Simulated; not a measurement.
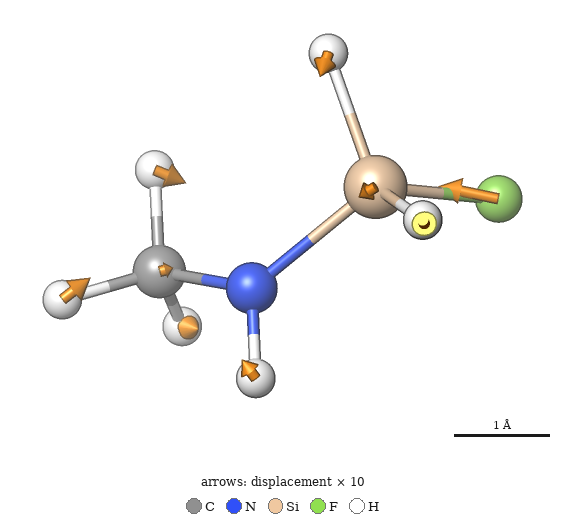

This is a relaxation of CH6FNSi. The starting structure is drawn; orange arrows show the displacements, 10 times their true length. The two geometries are superimposed by the best rigid fit.

The picture is a ball-and-stick view, seen at a tilt.

The start comes from PBE-D4/def2-SVP.

These are results of an electronic-structure code, RKS PBE0-D4/def2-TZVP, not measurements. (force threshold 0.005 eV/Å; at most 150 steps)

What happened in the run?

Answer. The largest move after the best rigid fit is that of the F atom, 0.065 Å. By element the largest moves are F 0.065 Å, H 0.038 Å, Si 0.023 Å, C 0.015 Å, N 0.006 Å. Near-neighbour distances that change, for instance: F–Si 1.648 → 1.606 Å, N–Si 1.721 → 1.693 Å, C–H 1.115 → 1.096 Å, H–Si 1.499 → 1.481 Å. Over 6 accepted moves (7 points after the start) the energy falls by 6.77 kJ/mol. The largest force component goes from 0.93 to 0.0044 eV/Å. The line search rejected the trial step at point 4 of the run, counted from 0.

A run of the PBE0-D4/def2-TZVP relaxation behind this (10 atoms in its input) needed 42 s (wall time) on 2 threads of AMD EPYC 7R13. Launch command: `dft run in.yaml --threads 2 --pin off --events-out ev --progress --plain --max-ram 32768MiB --backend cpu`. The host was shared with other jobs. The program was a development build.
